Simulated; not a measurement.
C7H5CoO2 (CoCp(CO)2) (triplet)

```json
{"atom": "Co", "x (Å)": "-0.0774", "y (Å)": "0.3297", "z (Å)": "-0.8678"}
{"atom": "C", "x (Å)": "1.2026", "y (Å)": "0.0047", "z (Å)": "1.0364"}
{"atom": "C", "x (Å)": "0.3265", "y (Å)": "-1.1121", "z (Å)": "0.8336"}
{"atom": "C", "x (Å)": "-1.0235", "y (Å)": "-0.6407", "z (Å)": "0.9462"}
{"atom": "C", "x (Å)": "-0.9841", "y (Å)": "0.7761", "z (Å)": "1.1061"}
{"atom": "C", "x (Å)": "0.3999", "y (Å)": "1.1759", "z (Å)": "1.1513"}
{"atom": "H", "x (Å)": "2.2988", "y (Å)": "-0.0247", "z (Å)": "1.0106"}
{"atom": "H", "x (Å)": "0.6338", "y (Å)": "-2.1556", "z (Å)": "0.6942"}
{"atom": "H", "x (Å)": "-1.9283", "y (Å)": "-1.2554", "z (Å)": "0.8636"}
{"atom": "H", "x (Å)": "-1.8522", "y (Å)": "1.4384", "z (Å)": "1.2126"}
{"atom": "H", "x (Å)": "0.7700", "y (Å)": "2.1995", "z (Å)": "1.2909"}
{"atom": "C", "x (Å)": "1.3919", "y (Å)": "0.3088", "z (Å)": "-1.9383"}
{"atom": "O", "x (Å)": "2.2838", "y (Å)": "0.1546", "z (Å)": "-2.6654"}
{"atom": "C", "x (Å)": "-1.3604", "y (Å)": "-0.3215", "z (Å)": "-1.9771"}
{"atom": "O", "x (Å)": "-2.0815", "y (Å)": "-0.8779", "z (Å)": "-2.6970"}
```

Geometry: PBE-D4/def2-SVP; ⟨S²⟩ = 2.06, above the pure value of 2.00.

These are results of UKS PBE0-D4/def2-TZVP, not measurements.

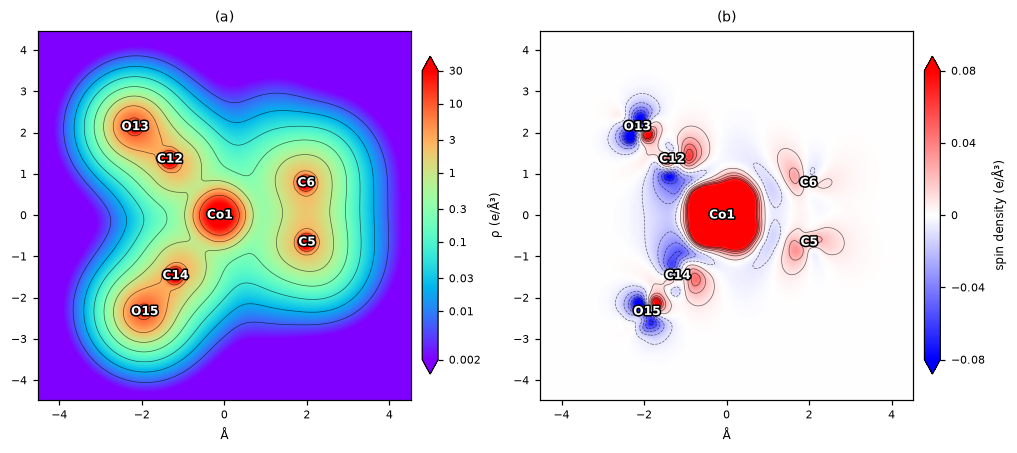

Figure 1. (a) electron density; (b) spin density (α minus β) on the plane of atoms C12, Co1 and C14.

### Read the bonding off the picture.

- Atoms in the plane: Co, C and O.
- C–O (1.16 Å): ρ is about 3.9 e/Å³ halfway.
- C–C (1.44 Å): ρ at the midpoint is about 1.9 e/Å³.
- C–Co (1.82 Å): ρ is about 0.91 e/Å³ halfway.
- The unpaired spin (2 electrons) lies mostly on Co1 (about 1.8), C2 (about 0.1) and C4 (about 0.1), in electrons by Hirshfeld's partition.

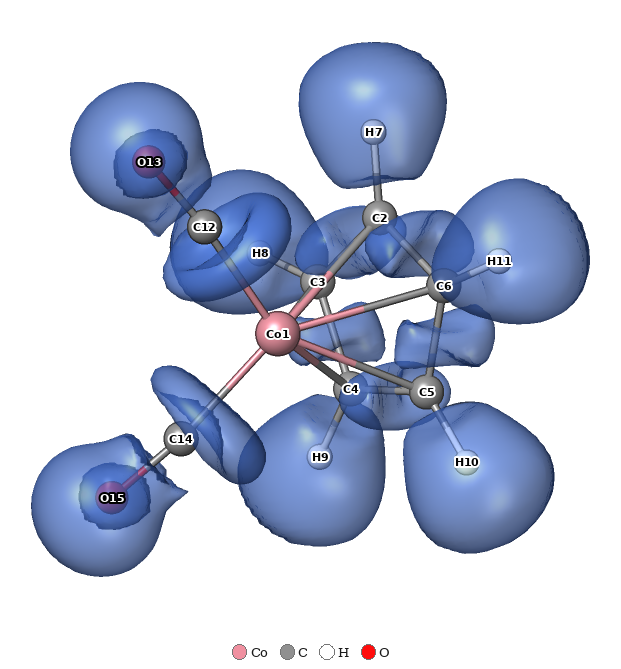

Figure 2. Isosurface of the electron localisation function at 0.75 (blue), seen at a tilt. Only the valence region is drawn (cores and ρ < 0.01 e/Å³ removed).

### Describe the localisation domains.

The ELF exceeds this value in five regions between bonded C–C atoms (shared pairs), five regions around hydrogen nuclei, two lobes of the valence shell of C pointing towards Co (polar bonds) and two regions on O in which the atom's valence shell and bonds are merged. Along the contacts the grid gives the following. C–O (1.16 Å): the ELF peaks at about 0.85 between the atoms (a multiple bond). C–C (1.42 Å): the ELF peaks at about 0.95 between the atoms: a covalent bond.

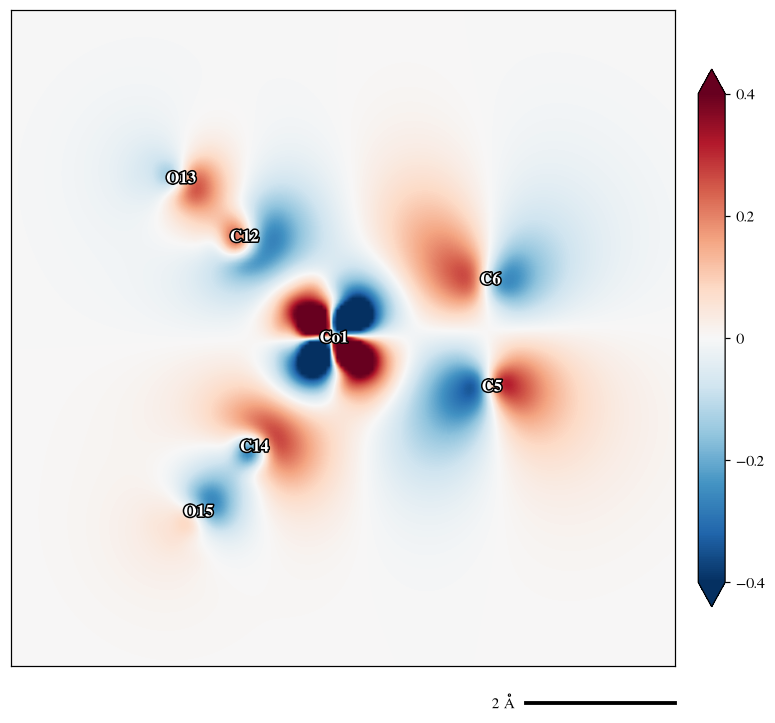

Figure 3. One frontier orbital on the plane of atoms C5, Co1 and C12 (values in Å⁻³ᐟ²; the overall sign is arbitrary).

### Which orbital is it: HOMO (α) or LUMO (α)?

The HOMO (α), at −5.38 eV. By Hirshfeld shares it lies mainly on Co1 (about 30 %), C2 (about 20 %), C4 (about 15 %), C5 (about 10 %) and C6 (about 5 %).

The PBE0-D4/def2-TZVP single point behind this (15 atoms in its input) needed 32 s on 4 threads of Arm Neoverse V2. Launch command: `dft run in.yaml --threads 4 --pin off --events-out ev --progress --plain --max-ram 4787MiB`. The host was shared with other jobs. The program was a development build.
